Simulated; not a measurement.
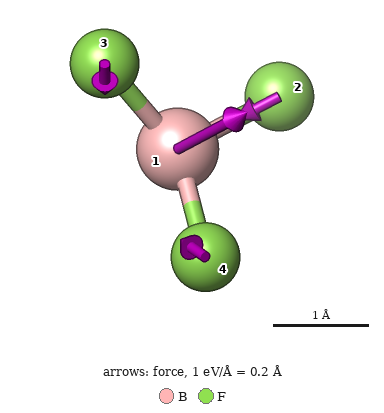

Starting geometry of BF3 with the computed forces as purple arrows. A ball-and-stick model, seen from a free direction.

Method: RKS PBE0-D4/def2-TZVP.

The input:
```yaml
crystal:
  periodic: [false, false, false]
  atoms:
    - {symbol: B, position_ang: [-0.201469, 0.121218, -0.808741]}
    - {symbol: F, position_ang: [0.379176, -0.933144, -1.459376]}
    - {symbol: F, position_ang: [-1.569584, 0.102873, -0.818524]}
    - {symbol: F, position_ang: [0.346222, 1.338194, -1.110656]}
basis:
  gaussian: {orbitals: def2-TZVP}
hamiltonian: {xc: pbe0, dispersion: d4}
relax: {f_tol: 0.005, max_steps: 200}
```

Launched with:
```bash
dft run in.yaml --threads 4 --pin off --events-out ev --progress --plain --max-ram 9574MiB
```

**What follows when this structure is relaxed?**

It isn't relaxed: the largest force vector, on B1, is 6.17 eV/Å. The atoms end up moving mostly along the starting forces (cosine between the two patterns 0.96). The energy falls by 1.012 eV in 5 geometry steps. Largest force component: 5.9 eV/Å at the start, under 0.0001 eV/Å at the end. B1 moves most after the best rigid fit: 0.25 Å. Largest moves by element: B 0.25 Å, F 0.08 Å. Among the contacts that change: B1–F2 1.368 → 1.311 Å. Bond angles that change, for instance: F2–B1–F3 114.2° → 120.0°. The run took 4.3 s on 4 threads of Arm Neoverse V1 (shared host).
